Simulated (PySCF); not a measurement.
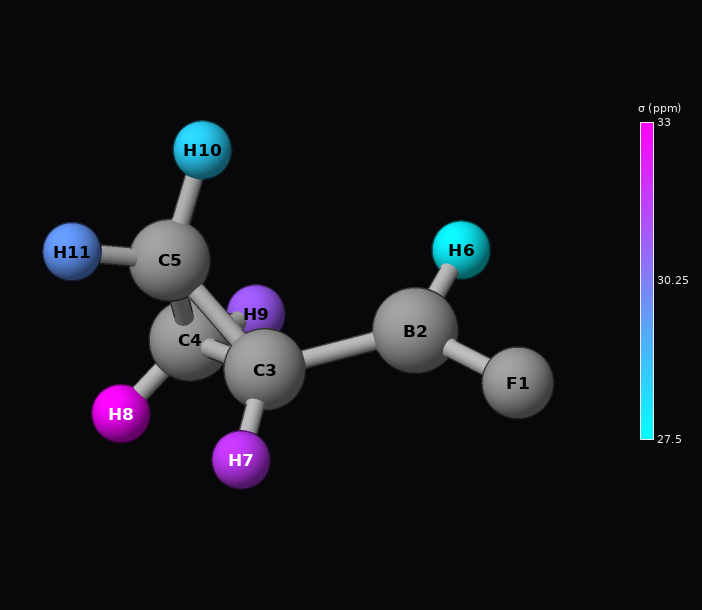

Atoms are coloured by their isotropic NMR shieldings (H only, the others grey). Geometry: a frame of a GFN2-xTB molecular-dynamics simulation, not a minimum. Properties computed with GIAO PBE0/pcSseg-1 NMR shielding, non-relativistic, gas phase (PySCF 2.14.0).

List the isotropic NMR shieldings of the H atoms.

```
atom  σ (ppm)
  H6    27.77
  H7    31.79
  H8    32.86
  H9    30.99
 H10    28.43
 H11    29.69
```

Time and hardware: the PBE0/pcSseg-1 NMR shielding run behind this (11 atoms in its input) took 19 s (wall time) on one thread (processor not recorded).
